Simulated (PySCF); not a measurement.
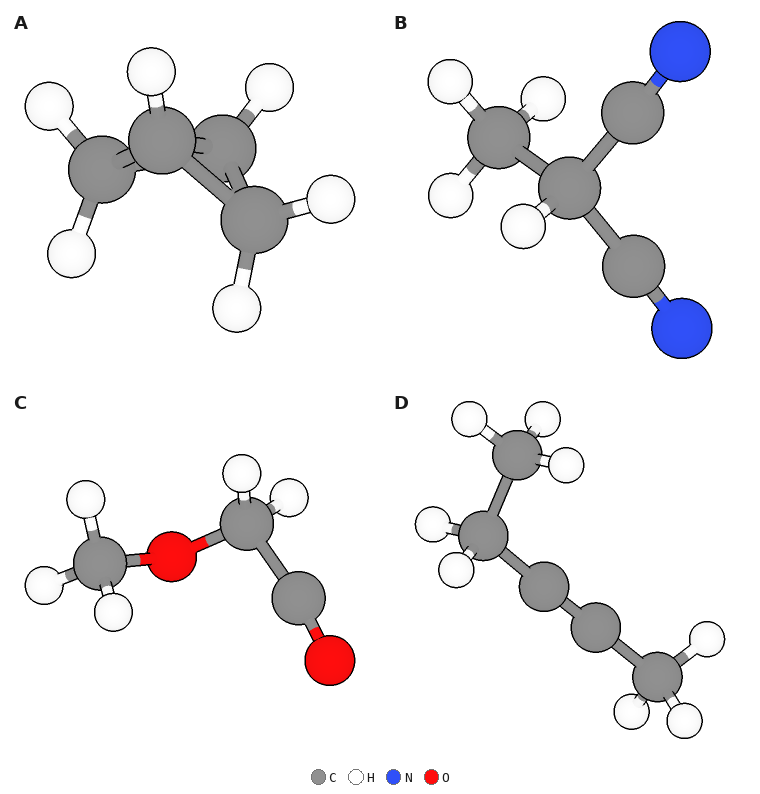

Figure drawn from computed geometries.

```xyz
10
charge 0, multiplicity 1
C    -1.0907   -0.2064   -0.0788
C    -0.0939    0.3080    0.9049
C     1.1265   -0.3241    0.3246
C     0.1758    0.4324   -0.5414
H    -2.0119    0.3746   -0.2006
H    -1.2233   -1.2932   -0.1968
H    -0.1940    1.0697    1.6765
H     2.0861    0.1573    0.5450
H     1.1802   -1.4207    0.2405
H     0.3352    1.3137   -1.1607
```

Which picture belongs to the input above?

Answer. A. The file holds C4H6, `C1[C@H]2C[C@@H]12`.

Timing: 4 timed runs behind this (inputs of 10 to 13 atoms) took 10 to 41 s of wall time each, on one thread (processor not recorded).
